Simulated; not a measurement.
# States layer by layer in Sc/Cu(110)

The density of states of Sc/Cu(110), projected onto the atoms of each layer (r²SCAN, 4 × 6 k-points in the plane). Symbols along the top name the layers, the dashed line is the Fermi level. The brightest or darkest 1 % of values share one colour.

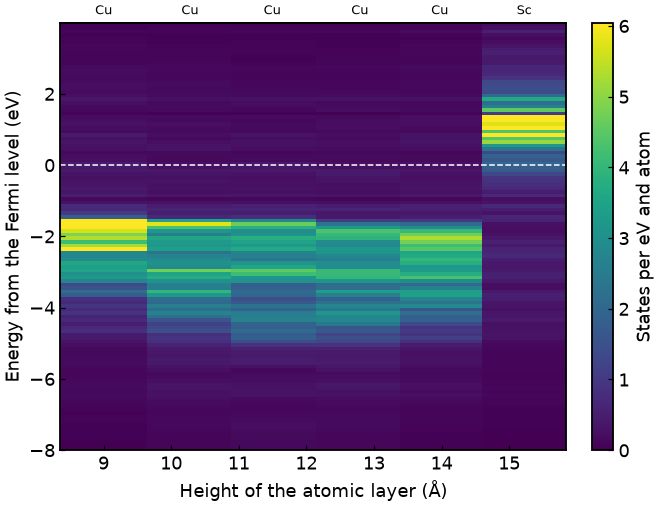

Within 1 eV of the Fermi level the Sc layer at 15.2 Å (one atom a cell, where full layers have four) has the most states, 2.17 per eV and atom, and the Cu layers at 10.3 and 12.8 Å the fewest, 0.23. There is one Sc atom to 36.9 Å² of surface. Sc sits on the upper face alone. The lower face is bare.

Values given without a source come from calculations.

Measured cost: 47 min on 4 threads of Arm Neoverse V1, shared host (relaxation of atoms and DOS, r2SCAN, ScCu20, 21 atoms, k-mesh 4×6×1, cutoff 500 eV).
